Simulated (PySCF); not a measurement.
Excited-state calculation of C3H10CuPS

The run: excited-state calculation of C3H10CuPS (Cu(PMe2H)(SMe)). Method and program: TDDFT CAM-B3LYP/def2-SVPD, vertical, gas phase, core orbitals frozen in the response (PySCF 2.14.0).

The geometry comes from this level: PBE0-D3(BJ)/def2-SVP. It belongs to a series of runs on one base structure; here: anion: SMe.

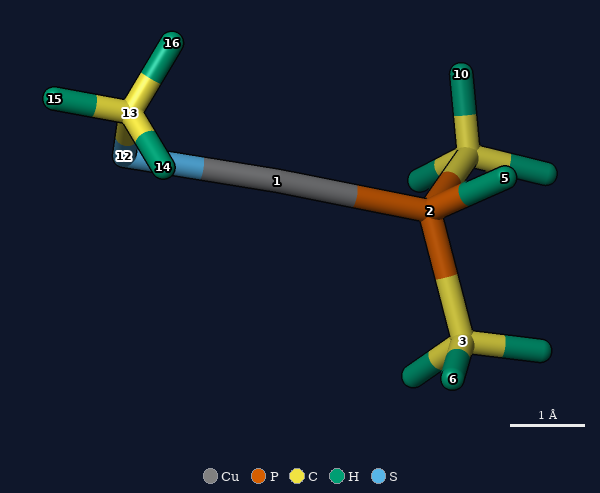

The structure as given in the input (stick view, seen at a tilt; atoms are numbered from 1 in the order of the input). Sticks mark near contacts. Bond lengths as drawn: Cu–P 2.19 Å, Cu–S 2.16 Å, C–H 1.10 Å, C–P 1.83 Å, C–S 1.83 Å and H–P 1.42 Å.

### The input
```
{"job": {"kind": "uv", "xc": "CAM-B3LYP", "basis": "def2-SVPD", "ip": true, "nstates": 15}, "charge": 0, "multiplicity": 1}
Cu     0.094450     0.050604    -1.039157
P      0.116043    -0.151547     1.146387
C     -1.035917    -1.386842     1.857292
C      1.734118    -0.557240     1.904799
H     -0.245856     1.007215     1.885294
H     -2.064087    -1.121188     1.573853
H     -0.959999    -1.442081     2.952990
H     -0.810826    -2.372489     1.424821
H      2.097104    -1.502954     1.477727
H      2.457330     0.228325     1.646220
H      1.667446    -0.651317     2.998285
S      0.131846     0.091810    -3.193648
C     -0.675879     1.689036    -3.564347
H     -1.706748     1.737444    -3.181507
H     -0.720565     1.801079    -4.658316
H     -0.112829     2.546195    -3.164261
```

The first line tells a small driver script what to run in PySCF; the rest is the geometry in Å.

Run on 1 CPU thread, shared host.

Launch command:
```bash
OMP_NUM_THREADS=1 python <driver script> task.json out
```

### The program's output
```
coarse grid: 60432 points
cycle   1  E = -2499.5619162939  dE =  2.313e-01  |g| = 1.770e+00  |ddm| = 5.304e+00
cycle   2  E = -2499.0320642280  dE =  5.299e-01  |g| = 2.321e+00  |ddm| = 5.819e+00
cycle   3  E = -2499.9583808284  dE = -9.263e-01  |g| = 2.677e-01  |ddm| = 4.438e+00
cycle   4  E = -2499.9677137322  dE = -9.333e-03  |g| = 5.935e-02  |ddm| = 3.730e-01
cycle   5  E = -2499.9686564932  dE = -9.428e-04  |g| = 8.666e-03  |ddm| = 1.089e-01
cycle   6  E = -2499.9686798728  dE = -2.338e-05  |g| = 4.906e-03  |ddm| = 2.385e-02
cycle   7  E = -2499.9686843452  dE = -4.472e-06  |g| = 2.329e-03  |ddm| = 9.601e-03
final grid: 124056 points
cycle   8  E = -2499.9686793990  dE =  2.464e-06  |g| = 5.020e-03  |ddm| = 9.504e-03
cycle   9  E = -2499.9686645896  dE =  1.481e-05  |g| = 1.171e-02  |ddm| = 1.929e-02
cycle  10  E = -2499.9686828463  dE = -1.826e-05  |g| = 2.639e-04  |ddm| = 1.344e-02
cycle  11  E = -2499.9686828661  dE = -1.982e-08  |g| = 5.156e-05  |ddm| = 3.904e-04
cycle  12  E = -2499.9686828682  dE = -2.013e-09  |g| = 1.548e-05  |ddm| = 2.733e-04
cycle  13  E = -2499.9686828683  dE = -1.310e-10  |g| = 3.187e-06  |ddm| = 6.318e-05
```

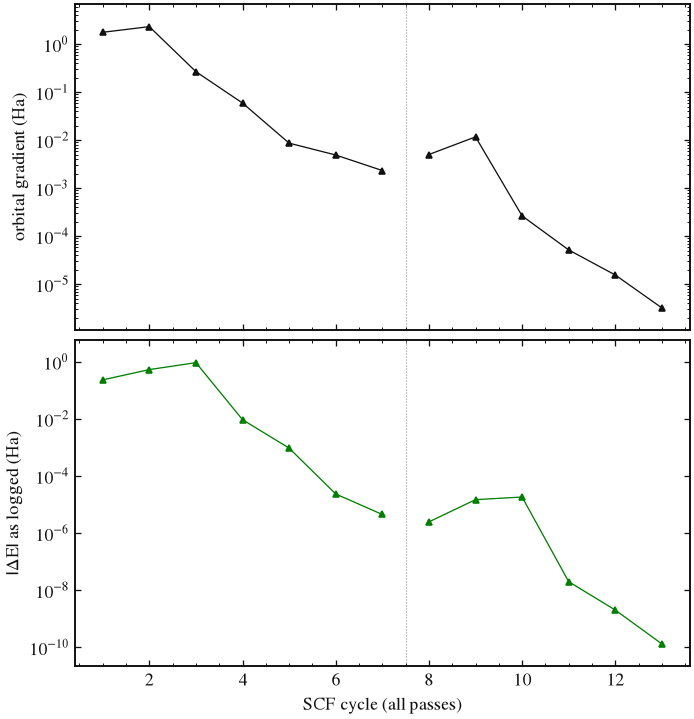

Convergence of the self-consistent field: orbital gradient and size of the energy change against the SCF cycle. The dotted line marks the change from a coarse to the final integration grid. The first 7 cycles use a coarse grid, the final grid takes over at cycle 8, and the field converges after 13 cycles in all.

```
converged SCF energy = -2499.9686828683

Static polarisability (au): isotropic 113.169, principal 95.272 100.467 143.768

Singlet excitations
state   eV       nm        f      main configurations
  1   3.7492    330.7   0.00003   H->L 0.75, H->L+2 0.16
  2   4.3001    288.3   0.08072   H->L+1 0.86
  3   4.3931    282.2   0.02847   H->L+2 0.69, H->L+3 0.14, H->L 0.10
  4   4.6396    267.2   0.01749   H-1->L 0.78
  5   4.8791    254.1   0.02586   H-1->L+1 0.84
  6   5.3268    232.8   0.07426   H-1->L+2 0.68, H-1->L+3 0.10
  7   5.5260    224.4   0.01637   H-4->L 0.37, H-2->L 0.32
  8   5.5267    224.3   0.01414   H->L+3 0.52
  9   5.5873    221.9   0.00053   H-5->L 0.68, H-5->L+2 0.10
 10   5.6913    217.8   0.03126   H-2->L 0.31, H-4->L 0.26, H-5->L+1 0.18
 11   5.7115    217.1   0.00881   H->L+5 0.43, H->L+6 0.14, H->L+3 0.09
 12   5.8498    211.9   0.01504   H-2->L+1 0.51, H-4->L+1 0.18, H-3->L+1 0.11
 13   5.8865    210.6   0.10977   H-3->L 0.56, H-3->L+2 0.10
 14   5.9300    209.1   0.00924   H-4->L+1 0.51, H-3->L+1 0.21
 15   5.9610    208.0   0.01939   H-5->L+1 0.62, H-4->L 0.10

Triplet excitations (Tamm-Dancoff, eV): 3.6500 3.8674 4.2103 4.2487
Vertical ionisation energy (delta-SCF) = 7.0739 eV
```

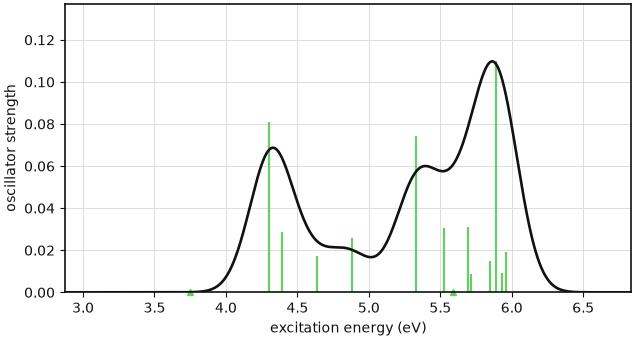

Computed excitations as sticks (degenerate states added up, dark ones marked on the axis), with a Gaussian envelope of 0.35 eV full width at half maximum, scaled to the tallest. Of the 15 states the lowest lies at 3.75 eV (f = 0.000); the strongest line is at 5.89 eV, or 211 nm (f = 0.110).

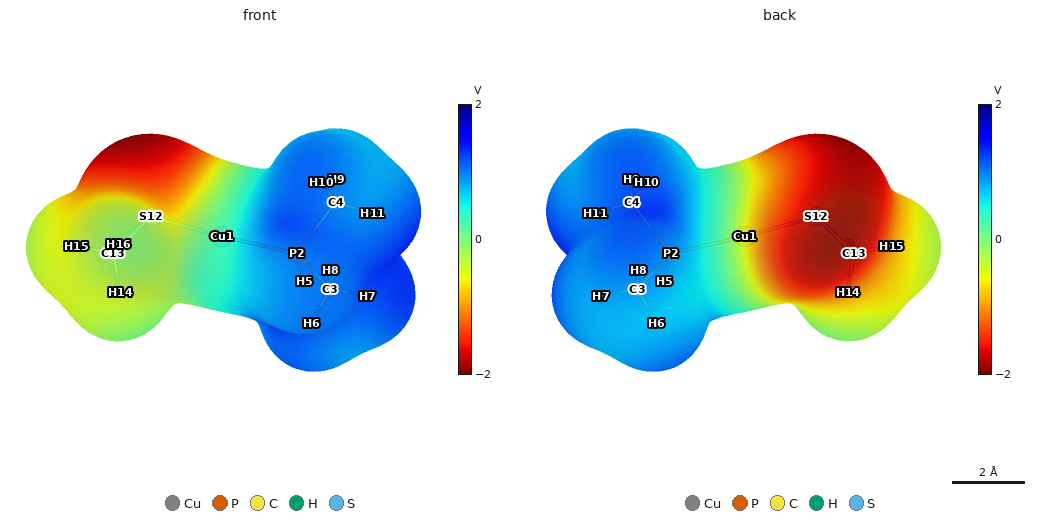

The molecular electrostatic potential painted on the density surface at 0.001 e/bohr³, seen at a tilt and from behind; the colour scale runs from red (negative) to blue (positive). A positive charge is drawn to the negative regions and a negative charge to the positive ones. Its dipole moment is 8.28 D.

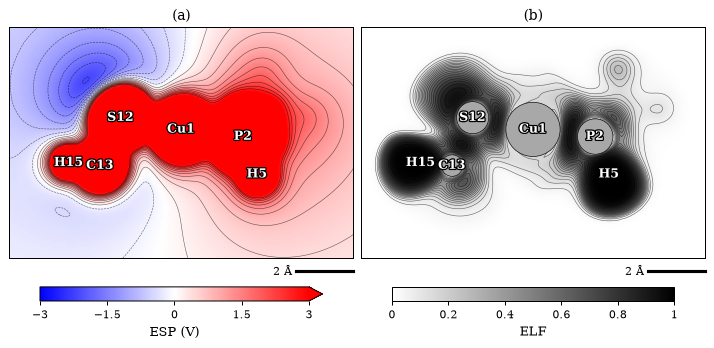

(a) molecular electrostatic potential; (b) electron localisation function on the plane of atoms S12, C13 and H15. Grey discs, where drawn, cover atomic cores. Cu–S (2.16 Å): the ELF peaks at about 0.90 in the valence shell of S, 0.8 Å from its nucleus, and is about 0.50 at the midpoint. C–H (1.10 Å): the ELF climbs to about 1 towards the hydrogen, as it does in any bond to H (a covalent bond by its length). P–H (1.42 Å): the ELF climbs to about 1 towards the hydrogen.

### Key numbers

```csv
quantity,value
outcome,converged
total energy,−2499.968683 hartree
HOMO,−6.36 eV
LUMO,0.15 eV
dipole moment,8.28 D
mean polarisability,113.17 a.u.
vertical ionisation energy,7.07 eV
lowest singlet excitation,3.75 eV
wall time,3.7 min
peak memory,1.4 GiB
```

Hardware: one thread of Intel Xeon Platinum 8259CL. The machine was shared with other jobs.
